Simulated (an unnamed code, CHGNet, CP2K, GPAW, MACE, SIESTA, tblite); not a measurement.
**Other levels on random start for liquid PbCl2 at 800 K (105 atoms)**

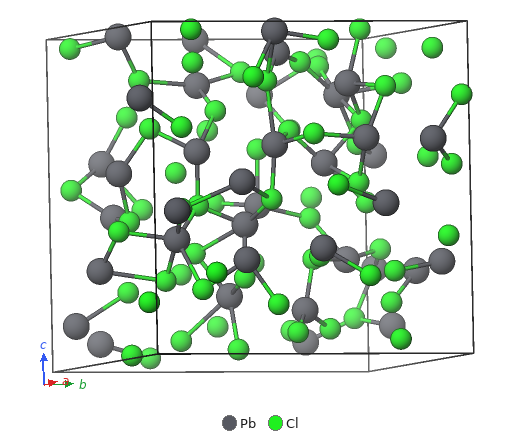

The cell (lead dark grey, chlorine green). Bonds to atoms that aren't drawn are left out. Some periodic images of atoms are drawn too.

Density of this cell: 4.91 g/cm³. The cell holds 105 atoms: 35 Pb and 70 Cl. Cell: a = 14.874 Å, b = 14.874 Å, c = 14.874 Å, α = 90.0°, β = 90.0°, γ = 90.0°. 105 atoms (35 Pb, 70 Cl) packed at random in a cube at 4.91 g/cm³ and pushed apart as soft spheres, cations and anions kept from their own kind; a start for melting by ab initio MD, not an equilibrated structure. The density is the measured one of the melt at 800 K (4.912 g/cm³). Then every atom was moved at random, 0.03 Å r.m.s. a Cartesian component.

Geometry: as built.

The reference, a calculation:

* method: Kohn-Sham DFT, PBE, PAW, plane waves (unnamed code); cutoff 420 eV, Γ point, fermi-dirac smearing of 0.05 eV; PAW set soft_2
* r.m.s. force component: 1.322 eV/Å
* longest force: 5.191 eV/Å
* pressure: 7.239 GPa
* SCF cycles: 23
* time: 2.5 min on 4 threads of Arm Neoverse V1, shared host
* CPU time: 9.7 min

Runs, in no order:
A. CHGNet r2SCAN potential: machine-learned interatomic potential CHGNet r2SCAN, trained on r2SCAN plane-wave data
B. SIESTA PBE, DZP, shift 0.01 Ry, mesh 300 Ry: Kohn-Sham DFT, PBE, PseudoDojo 0.4.1 norm-conserving pseudopotentials (converted to PSML), numerical atomic orbitals (DZP), diagonalisation
C. CP2K PBE, DZVP-UZH, 350/50 Ry, diagonalisation: Kohn-Sham DFT, PBE, GTH-PBE pseudopotentials, Gaussian and plane waves, DZVP-MOLOPT (UZH set), diagonalisation
D. CHGNet 0.3.0 potential: machine-learned interatomic potential CHGNet 0.3.0, trained on PBE(+U) plane-wave data
E. GPAW LDA, LCAO dzp, h 0.2 Å: Kohn-Sham DFT, LDA, PAW, atomic orbitals (dzp)

Q: Order them from the smallest to the largest r.m.s. force difference.

E, C, B, D, A.

| run | Δ force, r.m.s. (meV/Å) | share of r.m.s. force (%) |
| --- | --- | --- |
| E. GPAW LDA, LCAO dzp, h 0.2 Å | 79.6 | 6.02 |
| C. CP2K PBE, DZVP-UZH, 350/50 Ry, diagonalisation | 141 | 10.7 |
| B. SIESTA PBE, DZP, shift 0.01 Ry, mesh 300 Ry | 232 | 17.6 |
| D. CHGNet 0.3.0 potential | 377 | 28.5 |
| A. CHGNet r2SCAN potential | 550 | 41.6 |

Machine-learned potentials mimic data converged in k, so the reference's own k-point error enters their differences. The electronic-structure runs sample only Γ, in a cell whose shortest periodic width is 15 Å, which is coarse for a cell with partly filled levels.

[Hosts, paths, dates, database ids (printed as entryN), source tags and the programs' standing remarks are cut or masked in the printed files.]
